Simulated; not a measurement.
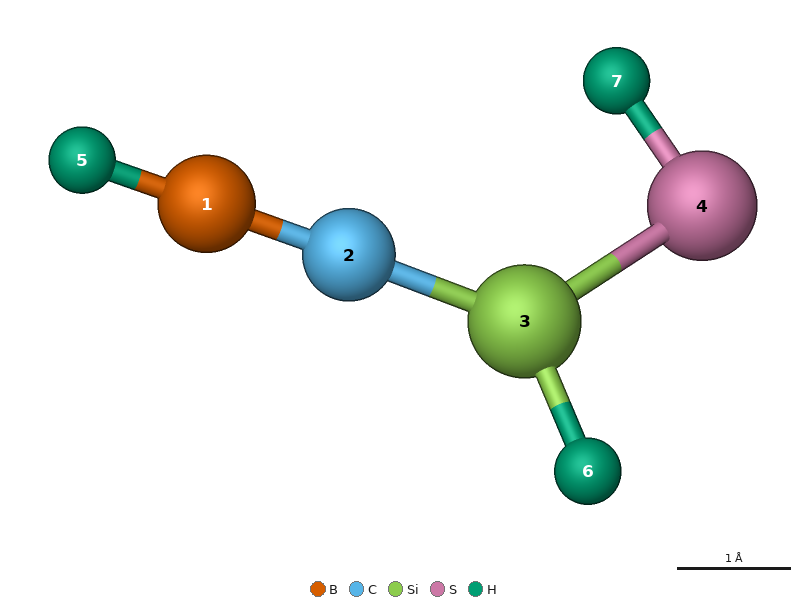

Numbered structure. The geometry was computed by an optimisation with PBE-D4/def2-SVP. No frequency run is at hand to confirm it as a minimum.

Estimate the angles C2–B1–H5, B1–C2–Si3, C2–Si3–S4, C2–Si3–H6, S4–Si3–H6, Si3–S4–H7.

| angle | degrees |
| --- | --- |
| C2–B1–H5 | 179.7 |
| B1–C2–Si3 | 178.8 |
| C2–Si3–S4 | 126.4 |
| C2–Si3–H6 | 128.1 |
| S4–Si3–H6 | 105.5 |
| Si3–S4–H7 | 92.9 |

Time and hardware: the run behind this (7 atoms in its input) took 9 s (wall time) on 2 threads of Arm Neoverse V1. The host was shared with other jobs. The program was a development build.
